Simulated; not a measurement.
## Run report: CH5Ga, molecular dynamics (part 1 of 3)

The run: molecular dynamics of CH5Ga. Method and program: RKS PBE-D4/def2-SVP.

It belongs to a series of runs on one base structure; here: dynamics from the highest image of the converged band. Figures and captions count atoms from 1; the log counts them from 0 in places.

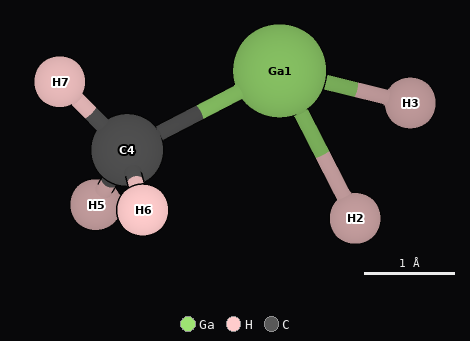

*The input geometry (ball-and-stick view, seen at a tilt; atoms are numbered from 1 in the order of the input). Sticks mark near contacts.*

## Summary

| quantity | value |
| --- | --- |
| outcome | finished |
| mean temperature over the second half | 1763 K |
| trajectory | 200 steps, 100 fs |
| ensemble | nve |
| temperature in the input | 100.0 K |
| time step | 0.5 fs |
| potential energy (last step) | −53477.6655 eV |
| mean-field energy (last step) | −53477.5766 eV |
| largest force (length of the vector) (last step) | 2.356 eV/Å |
| hardware | 1 thread of Arm Neoverse V1, 24 GiB of memory available, shared host |
| wall time | 5.2 min |
| peak memory | 0.11 GiB |

## Remarks

So short a trajectory is not equilibrated.

## Input file
```yaml
crystal:
  periodic: [false, false, false]
  atoms:
    - { symbol: Ga, position_ang: [0.4559, 0.019679, -0.679409] }
    - { symbol: H, position_ang: [0.287507, -0.02511, 1.191088] }
    - { symbol: H, position_ang: [1.532479, 0.004618, 0.466584] }
    - { symbol: C, position_ang: [-1.51542, 0.003972, -0.923821] }
    - { symbol: H, position_ang: [-1.928836, -0.917198, -0.469011] }
    - { symbol: H, position_ang: [-1.956789, 0.875734, -0.403486] }
    - { symbol: H, position_ang: [-1.757942, 0.038306, -2.001145] }
basis:
  gaussian: { orbitals: def2-SVP }
hamiltonian:
  xc: pbe
  dispersion: d4
md:
  timestep: 0.5
  n_steps: 200
  ensemble: nve
  temperature: 100.0
  initial_velocities: maxwell_boltzmann
  seed: 9409
```

Launch command:
```bash
dft run input.yaml --threads 1 --pin off --max-ram 2048MiB --backend cpu --events-out ev --progress --plain --runs-dir out
```

## The program's output
```
Engine: dft, aarch64-unknown-linux-gnu
Functional definition: PBE
  parameter kappa = 0.804
  parameter beta = 0.06672455060314922
  exchange = pbe_x(kappa = kappa, mu = beta*pi^2/3)
  correlation = pbe_c(beta = beta)
803 factors; their error is unknown
mean field evaluation 1: about -53467.6368 eV, gradient 6.1e1 eV
mean field evaluation 2: about -53446.7918 eV, gradient 9.9e1 eV
mean field evaluation 4: about -53475.9562 eV, gradient 9.2e0 eV
mean field evaluation 8: about -53476.3807 eV, gradient 1.4e-1 eV
mean field evaluation 16: about -53476.3807 eV, gradient 3.0e-5 eV
mean field -53476.38072089 eV, -1965.2207438999 hartree, gradient 3.0e-5 eV, S^2 0.000000; 0 other end points of the search recorded, 0 dependent functions left out
the calculation of the forces begins
reference -53476.38075458 eV, -1965.2207451381 hartree; 21, 21 occupied and 50, 50 virtual orbitals, 803 factors
md step     0: t =     0.00 fs  T =   100.0 K  F+E_penalty+E_count = -53476.47422509 eV  E_kin = 0.064630 eV  conserved = -53476.40959509 eV  (26 SCF iters)
these checks for a lower state are left out or cut short: starts, cluster_reference, orbital_swaps, neighbouring_geometries, increment
803 factors; their error is unknown
mean field -53476.37803654 eV, -1965.2206452518 hartree, gradient 2.6e-5 eV, S^2 0.000000; 0 other end points of the search recorded, 0 dependent functions left out
the calculation of the forces begins
reference -53476.37807023 eV, -1965.2206464900 hartree; 21, 21 occupied and 50, 50 virtual orbitals, 803 factors
md step     1: t =     0.50 fs  T =    96.1 K  F+E_penalty+E_count = -53476.47163830 eV  E_kin = 0.062104 eV  conserved = -53476.40953413 eV  (30 SCF iters)
[... from here on the SCF iterations and repeated set-up lines of each step are left out, up to the last step ...]
md step     2: t =     1.00 fs  T =    85.7 K  F+E_penalty+E_count = -53476.46478311 eV  E_kin = 0.055375 eV  conserved = -53476.40940778 eV  (30 SCF iters)
md step     3: t =     1.50 fs  T =    71.7 K  F+E_penalty+E_count = -53476.45559425 eV  E_kin = 0.046337 eV  conserved = -53476.40925678 eV  (30 SCF iters)
md step     4: t =     2.00 fs  T =    57.7 K  F+E_penalty+E_count = -53476.44642457 eV  E_kin = 0.037304 eV  conserved = -53476.40912104 eV  (30 SCF iters)
md step     5: t =     2.50 fs  T =    47.0 K  F+E_penalty+E_count = -53476.43940739 eV  E_kin = 0.030376 eV  conserved = -53476.40903166 eV  (29 SCF iters)
md step     6: t =     3.00 fs  T =    41.7 K  F+E_penalty+E_count = -53476.43595604 eV  E_kin = 0.026950 eV  conserved = -53476.40900599 eV  (23 SCF iters)
md step     7: t =     3.50 fs  T =    42.4 K  F+E_penalty+E_count = -53476.43648105 eV  E_kin = 0.027435 eV  conserved = -53476.40904617 eV  (30 SCF iters)
md step     8: t =     4.00 fs  T =    48.3 K  F+E_penalty+E_count = -53476.44035352 eV  E_kin = 0.031214 eV  conserved = -53476.40913979 eV  (30 SCF iters)
md step     9: t =     4.50 fs  T =    57.0 K  F+E_penalty+E_count = -53476.44610730 eV  E_kin = 0.036846 eV  conserved = -53476.40926169 eV  (30 SCF iters)
md step    10: t =     5.00 fs  T =    65.7 K  F+E_penalty+E_count = -53476.45184838 eV  E_kin = 0.042471 eV  conserved = -53476.40937718 eV  (29 SCF iters)
md step    11: t =     5.50 fs  T =    71.7 K  F+E_penalty+E_count = -53476.45581193 eV  E_kin = 0.046364 eV  conserved = -53476.40944807 eV  (30 SCF iters)
md step    12: t =     6.00 fs  T =    73.5 K  F+E_penalty+E_count = -53476.45696373 eV  E_kin = 0.047521 eV  conserved = -53476.40944293 eV  (30 SCF iters)
md step    13: t =     6.50 fs  T =    71.4 K  F+E_penalty+E_count = -53476.45547820 eV  E_kin = 0.046127 eV  conserved = -53476.40935086 eV  (30 SCF iters)
md step    14: t =     7.00 fs  T =    67.6 K  F+E_penalty+E_count = -53476.45287698 eV  E_kin = 0.043682 eV  conserved = -53476.40919471 eV  (30 SCF iters)
md step    15: t =     7.50 fs  T =    65.9 K  F+E_penalty+E_count = -53476.45164813 eV  E_kin = 0.042618 eV  conserved = -53476.40903063 eV  (29 SCF iters)
md step    16: t =     8.00 fs  T =    70.3 K  F+E_penalty+E_count = -53476.45436669 eV  E_kin = 0.045439 eV  conserved = -53476.40892775 eV  (29 SCF iters)
md step    17: t =     8.50 fs  T =    83.1 K  F+E_penalty+E_count = -53476.46263787 eV  E_kin = 0.053705 eV  conserved = -53476.40893293 eV  (26 SCF iters)
md step    18: t =     9.00 fs  T =   104.2 K  F+E_penalty+E_count = -53476.47638817 eV  E_kin = 0.067345 eV  conserved = -53476.40904317 eV  (29 SCF iters)
md step    19: t =     9.50 fs  T =   131.1 K  F+E_penalty+E_count = -53476.49391159 eV  E_kin = 0.084705 eV  conserved = -53476.40920684 eV  (29 SCF iters)
md step    20: t =    10.00 fs  T =   159.8 K  F+E_penalty+E_count = -53476.51265739 eV  E_kin = 0.103306 eV  conserved = -53476.40935137 eV  (30 SCF iters)
md step    21: t =    10.50 fs  T =   187.1 K  F+E_penalty+E_count = -53476.53033888 eV  E_kin = 0.120918 eV  conserved = -53476.40942041 eV  (29 SCF iters)
md step    22: t =    11.00 fs  T =   211.1 K  F+E_penalty+E_count = -53476.54582110 eV  E_kin = 0.136428 eV  conserved = -53476.40939267 eV  (29 SCF iters)
md step    23: t =    11.50 fs  T =   232.4 K  F+E_penalty+E_count = -53476.55946929 eV  E_kin = 0.150185 eV  conserved = -53476.40928387 eV  (29 SCF iters)
md step    24: t =    12.00 fs  T =   253.5 K  F+E_penalty+E_count = -53476.57293735 eV  E_kin = 0.163806 eV  conserved = -53476.40913173 eV  (29 SCF iters)
md step    25: t =    12.50 fs  T =   277.9 K  F+E_penalty+E_count = -53476.58859866 eV  E_kin = 0.179619 eV  conserved = -53476.40897993 eV  (29 SCF iters)
md step    26: t =    13.00 fs  T =   309.5 K  F+E_penalty+E_count = -53476.60886672 eV  E_kin = 0.200001 eV  conserved = -53476.40886552 eV  (28 SCF iters)
md step    27: t =    13.50 fs  T =   350.9 K  F+E_penalty+E_count = -53476.63560615 eV  E_kin = 0.226794 eV  conserved = -53476.40881233 eV  (28 SCF iters)
md step    28: t =    14.00 fs  T =   403.7 K  F+E_penalty+E_count = -53476.66974852 eV  E_kin = 0.260919 eV  conserved = -53476.40882924 eV  (28 SCF iters)
md step    29: t =    14.50 fs  T =   467.6 K  F+E_penalty+E_count = -53476.71115133 eV  E_kin = 0.302241 eV  conserved = -53476.40891013 eV  (28 SCF iters, 3 dispersion substeps)
md step    30: t =    15.00 fs  T =   541.0 K  F+E_penalty+E_count = -53476.75868859 eV  E_kin = 0.349651 eV  conserved = -53476.40903805 eV  (28 SCF iters, 3 dispersion substeps)
md step    31: t =    15.50 fs  T =   621.0 K  F+E_penalty+E_count = -53476.81053501 eV  E_kin = 0.401348 eV  conserved = -53476.40918667 eV  (27 SCF iters, 3 dispersion substeps)
md step    32: t =    16.00 fs  T =   704.4 K  F+E_penalty+E_count = -53476.86459679 eV  E_kin = 0.455273 eV  conserved = -53476.40932357 eV  (27 SCF iters, 3 dispersion substeps)
md step    33: t =    16.50 fs  T =   788.5 K  F+E_penalty+E_count = -53476.91903156 eV  E_kin = 0.509615 eV  conserved = -53476.40941632 eV  (27 SCF iters, 3 dispersion substeps)
md step    34: t =    17.00 fs  T =   871.6 K  F+E_penalty+E_count = -53476.97275661 eV  E_kin = 0.563315 eV  conserved = -53476.40944147 eV  (27 SCF iters, 3 dispersion substeps)
md step    35: t =    17.50 fs  T =   953.7 K  F+E_penalty+E_count = -53477.02579027 eV  E_kin = 0.616391 eV  conserved = -53476.40939879 eV  (28 SCF iters, 3 dispersion substeps)
md step    36: t =    18.00 fs  T =  1036.5 K  F+E_penalty+E_count = -53477.07923209 eV  E_kin = 0.669914 eV  conserved = -53476.40931784 eV  (26 SCF iters, 3 dispersion substeps)
md step    37: t =    18.50 fs  T =  1122.6 K  F+E_penalty+E_count = -53477.13477596 eV  E_kin = 0.725522 eV  conserved = -53476.40925348 eV  (28 SCF iters, 3 dispersion substeps)
md step    38: t =    19.00 fs  T =  1214.0 K  F+E_penalty+E_count = -53477.19384994 eV  E_kin = 0.784585 eV  conserved = -53476.40926461 eV  (28 SCF iters, 3 dispersion substeps)
md step    39: t =    19.50 fs  T =  1311.1 K  F+E_penalty+E_count = -53477.25673099 eV  E_kin = 0.847355 eV  conserved = -53476.40937602 eV  (28 SCF iters, 3 dispersion substeps)
md step    40: t =    20.00 fs  T =  1412.0 K  F+E_penalty+E_count = -53477.32213137 eV  E_kin = 0.912562 eV  conserved = -53476.40956931 eV  (27 SCF iters, 3 dispersion substeps)
md step    41: t =    20.50 fs  T =  1512.8 K  F+E_penalty+E_count = -53477.38749632 eV  E_kin = 0.977712 eV  conserved = -53476.40978471 eV  (27 SCF iters, 3 dispersion substeps)
md step    42: t =    21.00 fs  T =  1609.1 K  F+E_penalty+E_count = -53477.44990107 eV  E_kin = 1.039946 eV  conserved = -53476.40995484 eV  (27 SCF iters, 3 dispersion substeps)
md step    43: t =    21.50 fs  T =  1697.4 K  F+E_penalty+E_count = -53477.50708058 eV  E_kin = 1.097046 eV  conserved = -53476.41003446 eV  (27 SCF iters, 3 dispersion substeps)
md step    44: t =    22.00 fs  T =  1776.4 K  F+E_penalty+E_count = -53477.55813342 eV  E_kin = 1.148119 eV  conserved = -53476.41001474 eV  (27 SCF iters, 3 dispersion substeps)
md step    45: t =    22.50 fs  T =  1847.1 K  F+E_penalty+E_count = -53477.60367052 eV  E_kin = 1.193749 eV  conserved = -53476.40992143 eV  (27 SCF iters, 3 dispersion substeps)
md step    46: t =    23.00 fs  T =  1911.9 K  F+E_penalty+E_count = -53477.64545137 eV  E_kin = 1.235656 eV  conserved = -53476.40979512 eV  (27 SCF iters, 3 dispersion substeps)
md step    47: t =    23.50 fs  T =  1974.4 K  F+E_penalty+E_count = -53477.68574590 eV  E_kin = 1.276066 eV  conserved = -53476.40967964 eV  (26 SCF iters, 3 dispersion substeps)
md step    48: t =    24.00 fs  T =  2037.8 K  F+E_penalty+E_count = -53477.72665157 eV  E_kin = 1.317043 eV  conserved = -53476.40960815 eV  (26 SCF iters, 3 dispersion substeps)
md step    49: t =    24.50 fs  T =  2104.2 K  F+E_penalty+E_count = -53477.76955923 eV  E_kin = 1.359961 eV  conserved = -53476.40959872 eV  (26 SCF iters, 3 dispersion substeps)
md step    50: t =    25.00 fs  T =  2174.2 K  F+E_penalty+E_count = -53477.81485507 eV  E_kin = 1.405201 eV  conserved = -53476.40965390 eV  (26 SCF iters, 3 dispersion substeps)
md step    51: t =    25.50 fs  T =  2246.8 K  F+E_penalty+E_count = -53477.86186841 eV  E_kin = 1.452104 eV  conserved = -53476.40976418 eV  (27 SCF iters, 3 dispersion substeps)
md step    52: t =    26.00 fs  T =  2319.5 K  F+E_penalty+E_count = -53477.90902673 eV  E_kin = 1.499117 eV  conserved = -53476.40990946 eV  (27 SCF iters, 3 dispersion substeps)
md step    53: t =    26.50 fs  T =  2389.2 K  F+E_penalty+E_count = -53477.95417612 eV  E_kin = 1.544113 eV  conserved = -53476.41006337 eV  (27 SCF iters, 3 dispersion substeps)
md step    54: t =    27.00 fs  T =  2452.1 K  F+E_penalty+E_count = -53477.99501409 eV  E_kin = 1.584820 eV  conserved = -53476.41019451 eV  (27 SCF iters, 3 dispersion substeps)
md step    55: t =    27.50 fs  T =  2505.5 K  F+E_penalty+E_count = -53478.02959308 eV  E_kin = 1.619321 eV  conserved = -53476.41027210 eV  (27 SCF iters, 3 dispersion substeps)
md step    56: t =    28.00 fs  T =  2547.6 K  F+E_penalty+E_count = -53478.05680429 eV  E_kin = 1.646530 eV  conserved = -53476.41027471 eV  (26 SCF iters, 3 dispersion substeps)
md step    57: t =    28.50 fs  T =  2578.5 K  F+E_penalty+E_count = -53478.07670335 eV  E_kin = 1.666503 eV  conserved = -53476.41020069 eV  (27 SCF iters, 3 dispersion substeps)
md step    58: t =    29.00 fs  T =  2600.1 K  F+E_penalty+E_count = -53478.09051613 eV  E_kin = 1.680439 eV  conserved = -53476.41007741 eV  (27 SCF iters, 3 dispersion substeps)
md step    59: t =    29.50 fs  T =  2615.3 K  F+E_penalty+E_count = -53478.10021322 eV  E_kin = 1.690262 eV  conserved = -53476.40995114 eV  (27 SCF iters, 3 dispersion substeps)
md step    60: t =    30.00 fs  T =  2627.1 K  F+E_penalty+E_count = -53478.10776107 eV  E_kin = 1.697885 eV  conserved = -53476.40987584 eV  (27 SCF iters, 3 dispersion substeps)
md step    61: t =    30.50 fs  T =  2637.2 K  F+E_penalty+E_count = -53478.11431922 eV  E_kin = 1.704438 eV  conserved = -53476.40988103 eV  (27 SCF iters, 3 dispersion substeps)
md step    62: t =    31.00 fs  T =  2645.6 K  F+E_penalty+E_count = -53478.11979936 eV  E_kin = 1.709844 eV  conserved = -53476.40995572 eV  (27 SCF iters, 3 dispersion substeps)
md step    63: t =    31.50 fs  T =  2650.4 K  F+E_penalty+E_count = -53478.12301923 eV  E_kin = 1.712961 eV  conserved = -53476.41005820 eV  (27 SCF iters, 3 dispersion substeps)
md step    64: t =    32.00 fs  T =  2649.2 K  F+E_penalty+E_count = -53478.12234234 eV  E_kin = 1.712205 eV  conserved = -53476.41013703 eV  (27 SCF iters, 3 dispersion substeps)
md step    65: t =    32.50 fs  T =  2640.1 K  F+E_penalty+E_count = -53478.11646189 eV  E_kin = 1.706304 eV  conserved = -53476.41015803 eV  (27 SCF iters, 3 dispersion substeps)
md step    66: t =    33.00 fs  T =  2622.3 K  F+E_penalty+E_count = -53478.10493818 eV  E_kin = 1.694823 eV  conserved = -53476.41011537 eV  (27 SCF iters, 3 dispersion substeps)
md step    67: t =    33.50 fs  T =  2596.8 K  F+E_penalty+E_count = -53478.08831000 eV  E_kin = 1.678283 eV  conserved = -53476.41002707 eV  (27 SCF iters, 3 dispersion substeps)
md step    68: t =    34.00 fs  T =  2565.2 K  F+E_penalty+E_count = -53478.06783248 eV  E_kin = 1.657909 eV  conserved = -53476.40992322 eV  (25 SCF iters, 3 dispersion substeps)
md step    69: t =    34.50 fs  T =  2530.1 K  F+E_penalty+E_count = -53478.04502217 eV  E_kin = 1.635190 eV  conserved = -53476.40983224 eV  (26 SCF iters, 3 dispersion substeps)
md step    70: t =    35.00 fs  T =  2493.3 K  F+E_penalty+E_count = -53478.02121540 eV  E_kin = 1.611443 eV  conserved = -53476.40977221 eV  (26 SCF iters, 3 dispersion substeps)
md step    71: t =    35.50 fs  T =  2456.3 K  F+E_penalty+E_count = -53477.99727223 eV  E_kin = 1.587523 eV  conserved = -53476.40974926 eV  (26 SCF iters, 3 dispersion substeps)
md step    72: t =    36.00 fs  T =  2419.5 K  F+E_penalty+E_count = -53477.97346682 eV  E_kin = 1.563707 eV  conserved = -53476.40975961 eV  (26 SCF iters, 3 dispersion substeps)
md step    73: t =    36.50 fs  T =  2382.4 K  F+E_penalty+E_count = -53477.94953266 eV  E_kin = 1.539738 eV  conserved = -53476.40979436 eV  (26 SCF iters, 3 dispersion substeps)
md step    74: t =    37.00 fs  T =  2344.0 K  F+E_penalty+E_count = -53477.92479906 eV  E_kin = 1.514958 eV  conserved = -53476.40984148 eV  (26 SCF iters, 3 dispersion substeps)
md step    75: t =    37.50 fs  T =  2303.1 K  F+E_penalty+E_count = -53477.89838303 eV  E_kin = 1.488496 eV  conserved = -53476.40988676 eV  (26 SCF iters, 3 dispersion substeps)
md step    76: t =    38.00 fs  T =  2258.2 K  F+E_penalty+E_count = -53477.86941458 eV  E_kin = 1.459500 eV  conserved = -53476.40991486 eV  (26 SCF iters, 3 dispersion substeps)
md step    77: t =    38.50 fs  T =  2208.5 K  F+E_penalty+E_count = -53477.83728418 eV  E_kin = 1.427374 eV  conserved = -53476.40990992 eV  (26 SCF iters, 3 dispersion substeps)
md step    78: t =    39.00 fs  T =  2153.9 K  F+E_penalty+E_count = -53477.80189963 eV  E_kin = 1.392044 eV  conserved = -53476.40985600 eV  (26 SCF iters, 3 dispersion substeps)
md step    79: t =    39.50 fs  T =  2095.3 K  F+E_penalty+E_count = -53477.76391272 eV  E_kin = 1.354163 eV  conserved = -53476.40974943 eV  (26 SCF iters, 3 dispersion substeps)
md step    80: t =    40.00 fs  T =  2035.0 K  F+E_penalty+E_count = -53477.72479622 eV  E_kin = 1.315198 eV  conserved = -53476.40959869 eV  (27 SCF iters, 3 dispersion substeps)
md step    81: t =    40.50 fs  T =  1976.3 K  F+E_penalty+E_count = -53477.68669457 eV  E_kin = 1.277263 eV  conserved = -53476.40943111 eV  (26 SCF iters, 3 dispersion substeps)
md step    82: t =    41.00 fs  T =  1922.8 K  F+E_penalty+E_count = -53477.65200652 eV  E_kin = 1.242721 eV  conserved = -53476.40928534 eV  (26 SCF iters, 3 dispersion substeps)
md step    83: t =    41.50 fs  T =  1877.8 K  F+E_penalty+E_count = -53477.62280719 eV  E_kin = 1.213611 eV  conserved = -53476.40919649 eV  (26 SCF iters, 3 dispersion substeps)
md step    84: t =    42.00 fs  T =  1843.0 K  F+E_penalty+E_count = -53477.60032879 eV  E_kin = 1.191146 eV  conserved = -53476.40918283 eV  (26 SCF iters, 3 dispersion substeps)
md step    85: t =    42.50 fs  T =  1818.8 K  F+E_penalty+E_count = -53477.58473188 eV  E_kin = 1.175500 eV  conserved = -53476.40923185 eV  (26 SCF iters, 3 dispersion substeps)
md step    86: t =    43.00 fs  T =  1804.1 K  F+E_penalty+E_count = -53477.57530165 eV  E_kin = 1.165990 eV  conserved = -53476.40931130 eV  (26 SCF iters, 3 dispersion substeps)
md step    87: t =    43.50 fs  T =  1797.2 K  F+E_penalty+E_count = -53477.57094376 eV  E_kin = 1.161559 eV  conserved = -53476.40938502 eV  (26 SCF iters, 3 dispersion substeps)
md step    88: t =    44.00 fs  T =  1796.8 K  F+E_penalty+E_count = -53477.57072564 eV  E_kin = 1.161294 eV  conserved = -53476.40943126 eV  (26 SCF iters, 3 dispersion substeps)
md step    89: t =    44.50 fs  T =  1802.2 K  F+E_penalty+E_count = -53477.57420746 eV  E_kin = 1.164759 eV  conserved = -53476.40944883 eV  (26 SCF iters, 3 dispersion substeps)
md step    90: t =    45.00 fs  T =  1813.4 K  F+E_penalty+E_count = -53477.58145613 eV  E_kin = 1.172003 eV  conserved = -53476.40945342 eV  (27 SCF iters, 3 dispersion substeps)
md step    91: t =    45.50 fs  T =  1830.9 K  F+E_penalty+E_count = -53477.59279505 eV  E_kin = 1.183328 eV  conserved = -53476.40946727 eV  (26 SCF iters, 3 dispersion substeps)
md step    92: t =    46.00 fs  T =  1855.1 K  F+E_penalty+E_count = -53477.60844775 eV  E_kin = 1.198940 eV  conserved = -53476.40950732 eV  (26 SCF iters, 3 dispersion substeps)
md step    93: t =    46.50 fs  T =  1885.6 K  F+E_penalty+E_count = -53477.62824312 eV  E_kin = 1.218662 eV  conserved = -53476.40958087 eV  (26 SCF iters, 3 dispersion substeps)
md step    94: t =    47.00 fs  T =  1921.4 K  F+E_penalty+E_count = -53477.65146643 eV  E_kin = 1.241780 eV  conserved = -53476.40968609 eV  (26 SCF iters, 3 dispersion substeps)
md step    95: t =    47.50 fs  T =  1960.4 K  F+E_penalty+E_count = -53477.67684985 eV  E_kin = 1.267033 eV  conserved = -53476.40981707 eV  (26 SCF iters, 3 dispersion substeps)
md step    96: t =    48.00 fs  T =  2000.1 K  F+E_penalty+E_count = -53477.70263986 eV  E_kin = 1.292671 eV  conserved = -53476.40996863 eV  (26 SCF iters, 3 dispersion substeps)
md step    97: t =    48.50 fs  T =  2037.1 K  F+E_penalty+E_count = -53477.72668652 eV  E_kin = 1.316556 eV  conserved = -53476.41013027 eV  (26 SCF iters, 3 dispersion substeps)
md step    98: t =    49.00 fs  T =  2067.6 K  F+E_penalty+E_count = -53477.74657605 eV  E_kin = 1.336283 eV  conserved = -53476.41029278 eV  (27 SCF iters, 3 dispersion substeps)
md step    99: t =    49.50 fs  T =  2087.8 K  F+E_penalty+E_count = -53477.75979972 eV  E_kin = 1.349358 eV  conserved = -53476.41044122 eV  (27 SCF iters, 3 dispersion substeps)
md step   100: t =    50.00 fs  T =  2094.1 K  F+E_penalty+E_count = -53477.76399838 eV  E_kin = 1.353441 eV  conserved = -53476.41055714 eV  (26 SCF iters, 3 dispersion substeps)
md step   101: t =    50.50 fs  T =  2083.6 K  F+E_penalty+E_count = -53477.75726334 eV  E_kin = 1.346644 eV  conserved = -53476.41061974 eV  (27 SCF iters, 3 dispersion substeps)
md step   102: t =    51.00 fs  T =  2054.5 K  F+E_penalty+E_count = -53477.73844322 eV  E_kin = 1.327824 eV  conserved = -53476.41061893 eV  (27 SCF iters, 3 dispersion substeps)
```
